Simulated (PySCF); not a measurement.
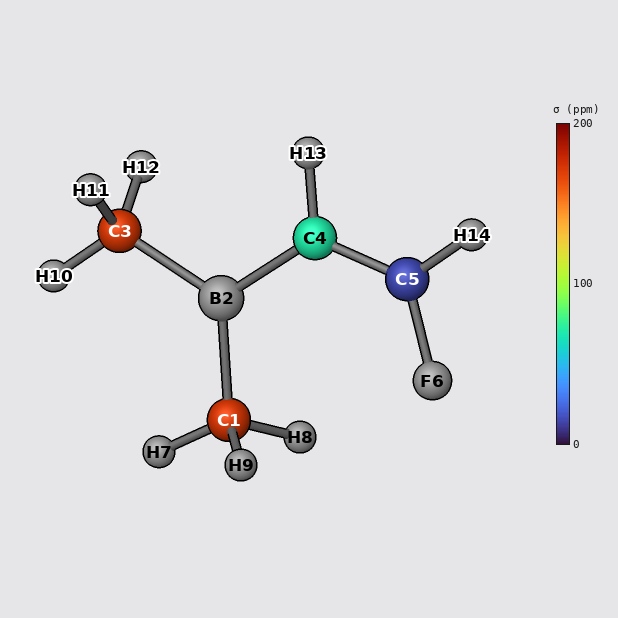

Atoms are coloured by their isotropic NMR shieldings (C only, the others grey). The geometry was computed by an optimisation with PBE0-D3(BJ)/def2-SVP. No frequency run is at hand to confirm it as a minimum. Properties computed with GIAO PBE0/cc-pVTZ NMR shielding, non-relativistic, gas phase (PySCF 2.14.0).

**Which C atom is the most shielded (lowest chemical shift)?**

C1 (171.5 ppm).

**Which C atom is the least shielded (highest chemical shift)?**

C5 (16.3 ppm).

**How wide is the range of C shifts?**

155.2 ppm.

Give the isotropic NMR shieldings of the C atoms atom by atom.

| atom | σ (ppm) |
| --- | --- |
| C1 | 171.5 |
| C3 | 170.9 |
| C4 | 70.8 |
| C5 | 16.3 |

Timing: the PBE0/cc-pVTZ NMR shielding run behind this (14 atoms in its input) took 36 s on one thread of Arm Neoverse V2, with a peak memory of 1.1 GiB. The host was shared, so the time is rough.
